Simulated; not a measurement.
## SiH2O (oxosilane): methods side by side

SiH2O has 4 atoms, charge 0, and is taken as a singlet. As SMILES, `O=[SiH2]`. The shape was relaxed beforehand at wB97X-V/def2-SVP.

Quantity: the adiabatic ionisation energy (to the doublet cation, shapes relaxed at wB97X-V/def2-SVP, no zero-point term), in eV. The values are calculated.

| level | kind | program | value (eV) | less CCSD(T)/def2-TZVPP | CPU time (all runs) |
| --- | --- | --- | --- | --- | --- |
| SVWN5/def2-TZVPP | LDA | unnamed code | 10.87 | +0.37 | 1.9 s |
| BLYP/def2-TZVPP | GGA | unnamed code | 10.42 | -0.08 | 4.1 s |
| PBE/def2-TZVPP | GGA | unnamed code | 10.53 | +0.03 | 3.9 s |
| r2SCAN/def2-TZVPP | meta-GGA | unnamed code | 10.43 | -0.07 | 5.4 s |
| B2PLYP/def2-TZVPP | double hybrid | unnamed code | 10.56 | +0.06 | 5.2 s |
| RPA@PBE/def2-TZVPP | RPA | unnamed code | 10.71 | +0.21 | 6.8 s |
| MP2/def2-TZVPP | perturbation theory | unnamed code | 10.85 | +0.35 | 3 s |
| CCSD(T)/def2-TZVPP | coupled cluster or CI | unnamed code | 10.50 | 0.00 | 7.8 s |

Differences are taken from CCSD(T)/def2-TZVPP for orientation; it has basis-set and higher-order errors of its own. The values span 10.42 to 10.87 eV. In so small a basis fixed costs decide the times, and correlated methods can beat functionals. CPU times are rough (shared hosts).

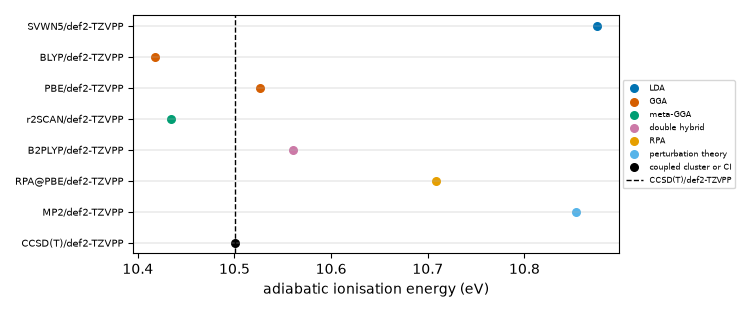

The values of the table, level by level.

Hardware for the timed runs behind this: one thread of Arm Neoverse V2. The machines were shared with other jobs. The program was a development build.
